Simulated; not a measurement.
# Run report: CH$_{10}$O$_{5}$, geometry relaxation (part 1 of 2)

System: CH$_{10}$O$_{5}$ (disordered cell, 16 atoms in the cell).
Method: DFT PBE-D3(BJ), scalar-relativistic, plane waves, PAW, no spin polarisation.

It belongs to a series of runs on one base structure; here: start relaxed.

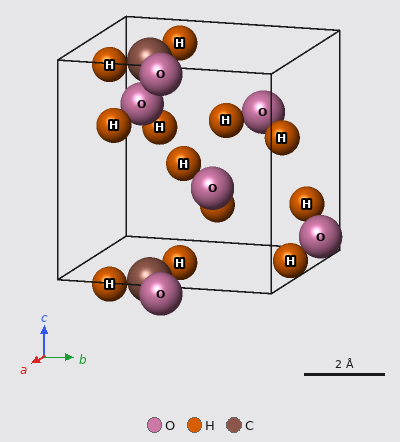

The structure as given in the input (spheres-only view of the cell of the calculation, seen slightly off an axis).

Key numbers:

```json
{"quantity": "outcome", "value": "converged"}
{"quantity": "electrons treated", "value": "44"}
{"quantity": "free energy", "value": "−3248.0819 eV"}
{"quantity": "Fermi energy", "value": "−0.639 eV"}
{"quantity": "gap on the k-point mesh", "value": "4.10 eV"}
{"quantity": "final volume", "value": "181.00 Å³"}
{"quantity": "largest force (length of the vector) at the end", "value": "0.354 eV/Å"}
{"quantity": "hardware", "value": "1 thread of Arm Neoverse V2, 24 GiB of memory available, shared host"}
{"quantity": "wall time", "value": "16 s"}
{"quantity": "peak memory", "value": "0.32 GiB"}
```

Remarks:

Warnings of the run: the exchange-correlation potential is rough where the density is thin. The k-point mesh may be coarse for a cell of this size, so the results may not be converged.

Input:
```yaml
crystal:
  lattice:
    - [5.656653, 0.0, 0.0]
    - [0.0, 5.656653, 0.0]
    - [0.0, 0.0, 5.656653]
  atoms:
    - { symbol: O, position: [0.4143316, 0.5368277, 0.3344656] }
    - { symbol: H, position: [0.2797648, 0.5163692, 0.2305833] }
    - { symbol: H, position: [0.4086744, 0.399848, 0.4370465] }
    - { symbol: O, position: [0.0981575, 0.9412456, 0.0767319] }
    - { symbol: H, position: [0.155338, 0.818977, -0.0286202] }
    - { symbol: H, position: [0.0266571, 0.8545191, 0.2059004] }
    - { symbol: O, position: [0.7363549, 0.8780624, 0.7663528] }
    - { symbol: H, position: [0.8221856, 0.9939036, 0.673983] }
    - { symbol: H, position: [0.8188282, 0.7311955, 0.735587] }
    - { symbol: O, position: [0.176229, 0.1314361, 0.6455834] }
    - { symbol: H, position: [0.293669, 0.0366347, 0.5647204] }
    - { symbol: H, position: [0.0689459, 0.1795293, 0.5211018] }
    - { symbol: O, position: [1.0136327, 0.4868471, 0.9691557] }
    - { symbol: C, position: [0.8291254, 0.3768194, 0.9885343] }
    - { symbol: H, position: [0.6617829, 0.4629022, 1.0401175] }
    - { symbol: H, position: [0.8187677, 0.1847684, 0.9556146] }
basis:
  ecutwfc: 420.0
kpoints:
  mp_grid: { grid: [1, 1, 1] }
hamiltonian:
  xc: pbe
  dispersion: d3bj
scf:
  occupations: { method: fermi_dirac, width: 0.02 }
  lower_state_search: "off"
relax:
  f_tol: 0.3
  max_steps: 15
  adjacent_minimum: "off"
output:
  write_density: true
  write_potential: true
  elf: true
  volumetric_format: npy
```

Command:
```bash
dft run input.yaml --threads 1 --pin off --max-ram 3072MiB --backend cpu --events-out ev --progress --plain --runs-dir out
```

What the program printed:
```
Engine: dft, aarch64-unknown-linux-gnu
Pseudopotentials: kind: paw
Pseudopotential: O, paw, valence charge 6, recommended cutoff 420 eV (normal), O.paw
Pseudopotential: H, paw, valence charge 1, recommended cutoff 420 eV (normal), H.paw
Pseudopotential: C, paw, valence charge 4, recommended cutoff 420 eV (normal), C.paw
Functional definition: PBE
  parameter kappa = 0.804
  parameter beta = 0.06672455060314922
  exchange = pbe_x(kappa = kappa, mu = beta*pi^2/3)
  correlation = pbe_c(beta = beta)
Crystal: 16 atoms, lattice volume = 181.000 Å³
Basis set: ecut = 420 eV, 3575 PW (Γ), exchange–correlation on 80×80×80 points (8 copies of the dense FFT grid, shifted against one another)
Bands: 38, of which v1, the nominal top of the filled ones, is band 22 counted from 1 (21 counted from 0)
Symmetry: 1 space group operations
Space group: P1 (ITA 1), of the structure as read, at distance tolerance 5.7e-5 Å
k-points: 1
Non-local potential: O, projectors of the file, l = 0: 2, l = 1: 2, l = 2: 1
Non-local potential: H, projectors of the file, l = 0: 2, l = 1: 1
Non-local potential: C, projectors of the file, l = 0: 2, l = 1: 2, l = 2: 1
PAW form: soft (Blöchl's): semilocal exchange-correlation on the pseudo side does not see the compensation charge
PAW one-centre angular grid: O, 110 points (default); XC on 64 Gauss nodes
PAW one-centre angular grid: H, 110 points (default); XC on 64 Gauss nodes
PAW one-centre angular grid: C, 110 points (default); XC on 64 Gauss nodes
Initial density: superposition of atomic densities (neutral atoms: chi_scale 0, normalization atom), corrected by the library's trained network
Initial wavefunctions: pseudopotential atomic-orbital guess
Functional: x = pbe(κ = 0.804, μ = 0.2195149727645171), c = pbe(β = 0.06672455060314922)
SCF iter   1: F=—  HF=-3246.198281 eV  |F-HF|=—  |Δ(HF+E_count)|=         —  Δρ=6.15e-3  dr2=4.02e-2  ethr=1.77e-3  ⟨swp⟩=6.0  Hψ=188  notcnv=0  defer=1
preconditioner: auto → Resta (q_TF=auto, 2.155 Å⁻¹)  ε∞=2.2  [insulator: Δε(μ)=3.054 eV  Ē_g=16.752 eV  σ=0.020 eV  W_gap=1.00  n_scr=26 (ndim 8)  ℏωp=18.3 eV  f_vac=0.294  D(μ)=0.00/eV (n_scr^D=0)  ε∞_Penn≈2.2]
SCF iter   2: F=—  HF=-3246.187279 eV  |F-HF|=—  |Δ(HF+E_count)|=   1.10e-2  Δρ=3.05e-3  dr2=9.53e-3  ethr=9.14e-5  ⟨swp⟩=2.0  Hψ=65  notcnv=0  defer=8
SCF iter   3: F=—  HF=-3246.185696 eV  |F-HF|=—  |Δ(HF+E_count)|=   1.58e-3  Δρ=1.25e-3  dr2=3.02e-3  ethr=2.17e-5  ⟨swp⟩=2.0  Hψ=60  notcnv=0  defer=8
SCF iter   4: F=—  HF=-3246.185043 eV  |F-HF|=—  |Δ(HF+E_count)|=   6.52e-4  Δρ=3.85e-4  dr2=2.57e-4  ethr=6.86e-6  ⟨swp⟩=2.0  Hψ=60  notcnv=0  defer=8
SCF iter   5: F=—  HF=-3246.185017 eV  |F-HF|=—  |Δ(HF+E_count)|=   2.59e-5  Δρ=2.37e-4  dr2=9.35e-5  ethr=5.85e-7  ⟨swp⟩=2.0  Hψ=56  notcnv=0  defer=8
SCF iter   6: F=-3246.184989 eV  HF=-3246.184993 eV  |F-HF|=3.81e-6  |Δ(HF+E_count)|=   2.47e-5  Δρ=4.85e-5  dr2=4.73e-6  ethr=2.12e-7  ⟨swp⟩=11.0  Hψ=272  notcnv=0
SCF 1 converged in 6 iterations: F = -3246.184989 eV  dr2 = 4.73e-6
  greatest PAW one-centre occupation: 0.877 electrons in one spin orbital (limit 2), on the O atom at site 12 (counted from 0), in its partial waves of l = 0
relax step   1: F+E_penalty+E_count = -3246.18498881 eV  Δ(F+E_penalty+E_count) = +0.000e0 eV  max|allowed force component| = 1.088e0 eV/Å  Δτ_max = 0.0000 Å  (6 SCF iters, dr2 threshold 1.00e-4 eV, accepted)
Initial density: handed on by an earlier stage of this run
Initial wavefunctions: those handed on with the density
iter 1 solved again at ethr=7.91e-4 eV; its pass at ethr=3.10e-3 eV (dr2=3.48e-1 eV) is discarded
SCF iter   1: F=—  HF=-3246.641633 eV  |F-HF|=—  |Δ(HF+E_count)|=         —  Δρ=2.41e-2  dr2=3.48e-1  ethr=7.91e-4  ⟨swp⟩=1.0  Hψ=188  notcnv=0  defer=8
preconditioner: auto → Resta (q_TF=auto, 2.155 Å⁻¹)  ε∞=2.2  [insulator: Δε(μ)=3.055 eV  Ē_g=16.578 eV  σ=0.020 eV  W_gap=1.00  n_scr=26 (ndim 8)  ℏωp=18.3 eV  f_vac=0.291  D(μ)=0.00/eV (n_scr^D=0)  ε∞_Penn≈2.2]
SCF iter   2: F=—  HF=-3246.596594 eV  |F-HF|=—  |Δ(HF+E_count)|=   4.50e-2  Δρ=1.18e-2  dr2=7.59e-2  ethr=7.91e-4  ⟨swp⟩=2.0  Hψ=44  notcnv=0  defer=8
SCF iter   3: F=—  HF=-3246.597389 eV  |F-HF|=—  |Δ(HF+E_count)|=   7.95e-4  Δρ=3.03e-3  dr2=1.10e-2  ethr=1.73e-4  ⟨swp⟩=2.0  Hψ=52  notcnv=0  defer=8
SCF iter   4: F=—  HF=-3246.594823 eV  |F-HF|=—  |Δ(HF+E_count)|=   2.57e-3  Δρ=6.75e-4  dr2=4.87e-4  ethr=2.50e-5  ⟨swp⟩=2.0  Hψ=73  notcnv=0  defer=8
SCF iter   5: F=—  HF=-3246.594894 eV  |F-HF|=—  |Δ(HF+E_count)|=   7.11e-5  Δρ=1.58e-4  dr2=4.34e-5  ethr=1.11e-6  ⟨swp⟩=2.0  Hψ=43  notcnv=0  defer=8
SCF iter   6: F=—  HF=-3246.595034 eV  |F-HF|=—  |Δ(HF+E_count)|=   1.40e-4  Δρ=1.21e-4  dr2=2.26e-5  ethr=9.86e-8  ⟨swp⟩=2.0  Hψ=52  notcnv=0  defer=8
SCF iter   7: F=—  HF=-3246.595030 eV  |F-HF|=—  |Δ(HF+E_count)|=   3.56e-6  Δρ=3.15e-5  dr2=1.67e-6  ethr=5.13e-8  ⟨swp⟩=2.0  Hψ=52  notcnv=0  defer=8
SCF iter   8: F=—  HF=-3246.595031 eV  |F-HF|=—  |Δ(HF+E_count)|=   1.24e-7  Δρ=1.31e-5  dr2=2.96e-7  ethr=3.81e-9  ⟨swp⟩=2.0  Hψ=52  notcnv=0  defer=8
SCF iter   9: F=-3246.595031 eV  HF=-3246.595031 eV  |F-HF|=1.53e-8  |Δ(HF+E_count)|=   2.95e-8  Δρ=3.58e-6  dr2=2.37e-8  ethr=2.27e-10  ⟨swp⟩=9.0  Hψ=193  notcnv=0
SCF 2 converged in 9 iterations: F = -3246.595031 eV  dr2 = 2.37e-8
relax step   2: F+E_penalty+E_count = -3246.59503057 eV  Δ(F+E_penalty+E_count) = -4.100e-1 eV  max|allowed force component| = 1.213e0 eV/Å  Δτ_max = 0.1969 Å  (9 SCF iters, accepted)
iter 1 solved again at ethr=1.23e-3 eV; its pass at ethr=3.10e-3 eV (dr2=5.40e-1 eV) is discarded
SCF iter   1: F=—  HF=-3246.506255 eV  |F-HF|=—  |Δ(HF+E_count)|=         —  Δρ=3.05e-2  dr2=5.52e-1  ethr=1.23e-3  ⟨swp⟩=1.0  Hψ=189  notcnv=0  defer=1
preconditioner: auto → Resta (q_TF=auto, 2.155 Å⁻¹)  ε∞=2.2  [insulator: Δε(μ)=2.658 eV  Ē_g=16.447 eV  σ=0.020 eV  W_gap=1.00  n_scr=26 (ndim 8)  ℏωp=18.3 eV  f_vac=0.283  D(μ)=0.00/eV (n_scr^D=0)  ε∞_Penn≈2.2]
SCF iter   2: F=—  HF=-3246.443987 eV  |F-HF|=—  |Δ(HF+E_count)|=   6.23e-2  Δρ=1.45e-2  dr2=1.15e-1  ethr=1.23e-3  ⟨swp⟩=2.0  Hψ=49  notcnv=0  defer=1
SCF iter   3: F=—  HF=-3246.460991 eV  |F-HF|=—  |Δ(HF+E_count)|=   1.70e-2  Δρ=6.56e-3  dr2=6.48e-2  ethr=2.62e-4  ⟨swp⟩=2.0  Hψ=60  notcnv=0  defer=7
SCF iter   4: F=—  HF=-3246.448780 eV  |F-HF|=—  |Δ(HF+E_count)|=   1.22e-2  Δρ=1.35e-3  dr2=2.21e-3  ethr=1.47e-4  ⟨swp⟩=2.0  Hψ=75  notcnv=0  defer=8
SCF iter   5: F=—  HF=-3246.449021 eV  |F-HF|=—  |Δ(HF+E_count)|=   2.41e-4  Δρ=6.13e-4  dr2=5.44e-4  ethr=5.03e-6  ⟨swp⟩=2.0  Hψ=55  notcnv=0  defer=8
SCF iter   6: F=—  HF=-3246.448904 eV  |F-HF|=—  |Δ(HF+E_count)|=   1.16e-4  Δρ=1.46e-4  dr2=3.26e-5  ethr=1.24e-6  ⟨swp⟩=2.0  Hψ=47  notcnv=0  defer=8
[...]
  greatest PAW one-centre occupation: 0.876 electrons in one spin orbital (limit 2), on the O atom at site 12 (counted from 0), in its partial waves of l = 0
relax step   3: F+E_penalty+E_count = -3246.44890540 eV  Δ(F+E_penalty+E_count) = +1.461e-1 eV  max|allowed force component| = 3.377e0 eV/Å  Δτ_max = 0.1950 Å  (7 SCF iters, dr2 threshold 9.20e-5 eV, rejected (line search))
preconditioner: auto → Resta (q_TF=auto, 2.155 Å⁻¹)  ε∞=2.2  [insulator: Δε(μ)=3.101 eV  Ē_g=16.675 eV  σ=0.020 eV  W_gap=1.00  n_scr=26 (ndim 8)  ℏωp=18.3 eV  f_vac=0.288  D(μ)=0.00/eV (n_scr^D=0)  ε∞_Penn≈2.2]
relax step   4: F+E_penalty+E_count = -3246.74391693 eV  Δ(F+E_penalty+E_count) = -1.489e-1 eV  max|allowed force component| = 1.529e0 eV/Å  Δτ_max = 0.0948 Å  (9 SCF iters, accepted)
preconditioner: auto → Resta (q_TF=auto, 2.155 Å⁻¹)  ε∞=2.2  [insulator: Δε(μ)=3.201 eV  Ē_g=16.684 eV  σ=0.020 eV  W_gap=1.00  n_scr=26 (ndim 8)  ℏωp=18.3 eV  f_vac=0.285  D(μ)=0.00/eV (n_scr^D=0)  ε∞_Penn≈2.2]
  Residual-converged pass: ⟨swp⟩=1.0  Hψ=42  notcnv=0  max |occ|·‖R‖ = 6.2e-9 eV (tolerance 1.0e-8 eV)  dr2=1.67e-6  dr2_onsite=3.23e-8  max |Δocc| = 0.0e0
relax step   5: F+E_penalty+E_count = -3246.91953231 eV  Δ(F+E_penalty+E_count) = -1.756e-1 eV  max|allowed force component| = 1.011e0 eV/Å  Δτ_max = 0.0962 Å  (7 SCF iters, dr2 threshold 1.00e-4 eV, accepted)
preconditioner: auto → Resta (q_TF=auto, 2.155 Å⁻¹)  ε∞=2.2  [insulator: Δε(μ)=3.251 eV  Ē_g=16.732 eV  σ=0.020 eV  W_gap=1.00  n_scr=26 (ndim 8)  ℏωp=18.3 eV  f_vac=0.283  D(μ)=0.00/eV (n_scr^D=0)  ε∞_Penn≈2.2]
relax step   6: F+E_penalty+E_count = -3247.06197145 eV  Δ(F+E_penalty+E_count) = -1.424e-1 eV  max|allowed force component| = 1.059e0 eV/Å  Δτ_max = 0.1479 Å  (6 SCF iters, dr2 threshold 1.00e-4 eV, accepted)
preconditioner: auto → Resta (q_TF=auto, 2.155 Å⁻¹)  ε∞=2.2  [insulator: Δε(μ)=3.318 eV  Ē_g=16.762 eV  σ=0.020 eV  W_gap=1.00  n_scr=26 (ndim 8)  ℏωp=18.3 eV  f_vac=0.286  D(μ)=0.00/eV (n_scr^D=0)  ε∞_Penn≈2.2]
relax step   7: F+E_penalty+E_count = -3247.19657268 eV  Δ(F+E_penalty+E_count) = -1.346e-1 eV  max|allowed force component| = 1.090e0 eV/Å  Δτ_max = 0.1950 Å  (6 SCF iters, dr2 threshold 1.00e-4 eV, accepted)
preconditioner: auto → Resta (q_TF=auto, 2.155 Å⁻¹)  ε∞=2.2  [insulator: Δε(μ)=3.408 eV  Ē_g=16.826 eV  σ=0.020 eV  W_gap=1.00  n_scr=26 (ndim 8)  ℏωp=18.3 eV  f_vac=0.288  D(μ)=0.00/eV (n_scr^D=0)  ε∞_Penn≈2.2]
relax step   8: F+E_penalty+E_count = -3247.33387996 eV  Δ(F+E_penalty+E_count) = -1.373e-1 eV  max|allowed force component| = 8.340e-1 eV/Å  Δτ_max = 0.1949 Å  (6 SCF iters, dr2 threshold 1.00e-4 eV, accepted)
preconditioner: auto → Resta (q_TF=auto, 2.155 Å⁻¹)  ε∞=2.2  [insulator: Δε(μ)=3.551 eV  Ē_g=16.896 eV  σ=0.020 eV  W_gap=1.00  n_scr=26 (ndim 8)  ℏωp=18.3 eV  f_vac=0.289  D(μ)=0.00/eV (n_scr^D=0)  ε∞_Penn≈2.2]
relax step   9: F+E_penalty+E_count = -3247.48669990 eV  Δ(F+E_penalty+E_count) = -1.528e-1 eV  max|allowed force component| = 7.765e-1 eV/Å  Δτ_max = 0.1948 Å  (7 SCF iters, dr2 threshold 1.00e-4 eV, accepted)
preconditioner: auto → Resta (q_TF=auto, 2.155 Å⁻¹)  ε∞=2.2  [insulator: Δε(μ)=3.802 eV  Ē_g=16.913 eV  σ=0.020 eV  W_gap=1.00  n_scr=26 (ndim 8)  ℏωp=18.3 eV  f_vac=0.286  D(μ)=0.00/eV (n_scr^D=0)  ε∞_Penn≈2.2]
relax step  10: F+E_penalty+E_count = -3247.64598356 eV  Δ(F+E_penalty+E_count) = -1.593e-1 eV  max|allowed force component| = 7.404e-1 eV/Å  Δτ_max = 0.2000 Å  (6 SCF iters, dr2 threshold 1.00e-4 eV, accepted)
preconditioner: auto → Resta (q_TF=auto, 2.155 Å⁻¹)  ε∞=2.2  [insulator: Δε(μ)=3.829 eV  Ē_g=16.909 eV  σ=0.020 eV  W_gap=1.00  n_scr=26 (ndim 8)  ℏωp=18.3 eV  f_vac=0.288  D(μ)=0.00/eV (n_scr^D=0)  ε∞_Penn≈2.2]
relax step  11: F+E_penalty+E_count = -3247.71141525 eV  Δ(F+E_penalty+E_count) = -6.543e-2 eV  max|allowed force component| = 1.855e0 eV/Å  Δτ_max = 0.1967 Å  (7 SCF iters, dr2 threshold 1.00e-4 eV, accepted)
preconditioner: auto → Resta (q_TF=auto, 2.155 Å⁻¹)  ε∞=2.2  [insulator: Δε(μ)=3.928 eV  Ē_g=16.964 eV  σ=0.020 eV  W_gap=1.00  n_scr=26 (ndim 8)  ℏωp=18.3 eV  f_vac=0.294  D(μ)=0.00/eV (n_scr^D=0)  ε∞_Penn≈2.2]
relax step  12: F+E_penalty+E_count = -3247.85279943 eV  Δ(F+E_penalty+E_count) = -1.414e-1 eV  max|allowed force component| = 1.284e0 eV/Å  Δτ_max = 0.2000 Å  (7 SCF iters, dr2 threshold 1.00e-4 eV, accepted)
preconditioner: auto → Resta (q_TF=auto, 2.155 Å⁻¹)  ε∞=2.2  [insulator: Δε(μ)=4.037 eV  Ē_g=16.889 eV  σ=0.020 eV  W_gap=1.00  n_scr=26 (ndim 8)  ℏωp=18.3 eV  f_vac=0.293  D(μ)=0.00/eV (n_scr^D=0)  ε∞_Penn≈2.2]
  greatest PAW one-centre occupation: 0.875 electrons in one spin orbital (limit 2), on the O atom at site 12 (counted from 0), in its partial waves of l = 0
relax step  13: F+E_penalty+E_count = -3247.91255424 eV  Δ(F+E_penalty+E_count) = -5.975e-2 eV  max|allowed force component| = 1.082e0 eV/Å  Δτ_max = 0.1965 Å  (7 SCF iters, dr2 threshold 1.00e-4 eV, accepted)
preconditioner: auto → Resta (q_TF=auto, 2.155 Å⁻¹)  ε∞=2.2  [insulator: Δε(μ)=4.045 eV  Ē_g=17.013 eV  σ=0.020 eV  W_gap=1.00  n_scr=26 (ndim 8)  ℏωp=18.3 eV  f_vac=0.296  D(μ)=0.00/eV (n_scr^D=0)  ε∞_Penn≈2.2]
relax step  14: F+E_penalty+E_count = -3248.01971648 eV  Δ(F+E_penalty+E_count) = -1.072e-1 eV  max|allowed force component| = 5.088e-1 eV/Å  Δτ_max = 0.2000 Å  (6 SCF iters, dr2 threshold 1.00e-4 eV, accepted)
preconditioner: auto → Resta (q_TF=auto, 2.155 Å⁻¹)  ε∞=2.2  [insulator: Δε(μ)=4.113 eV  Ē_g=17.047 eV  σ=0.020 eV  W_gap=1.00  n_scr=26 (ndim 8)  ℏωp=18.3 eV  f_vac=0.298  D(μ)=0.00/eV (n_scr^D=0)  ε∞_Penn≈2.2]
relax step  15: F+E_penalty+E_count = -3248.08186545 eV  Δ(F+E_penalty+E_count) = -6.215e-2 eV  max|allowed force component| = 2.603e-1 eV/Å  Δτ_max = 0.2000 Å  (9 SCF iters, accepted)
```

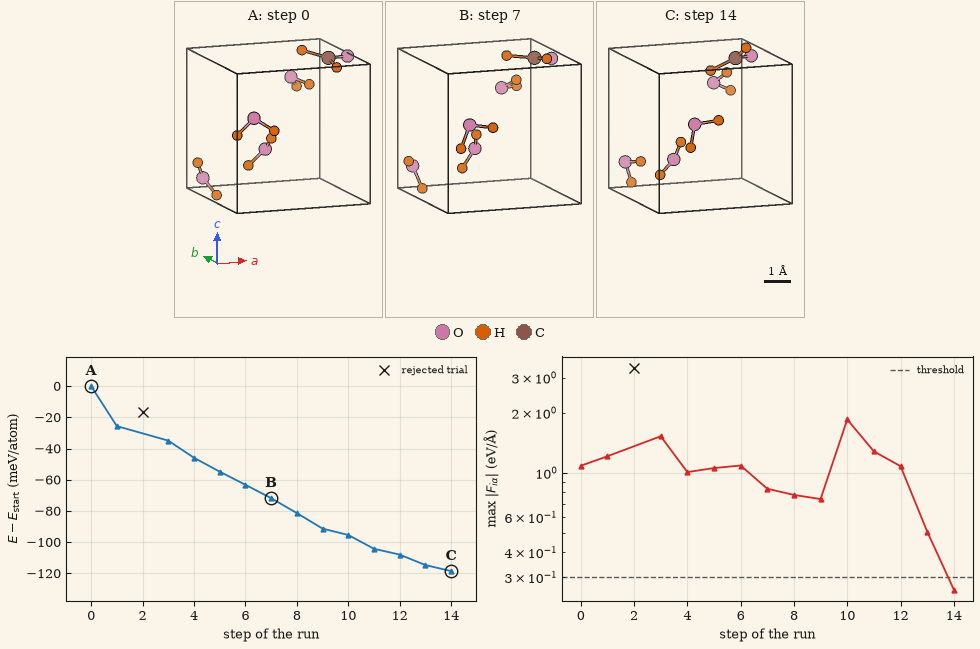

Frames of the relaxation (ball-and-stick view of the cell of the calculation, seen slightly off an axis) above the curves, on which the letters mark them (the first geometry is step 0 here and step 1 in the log).
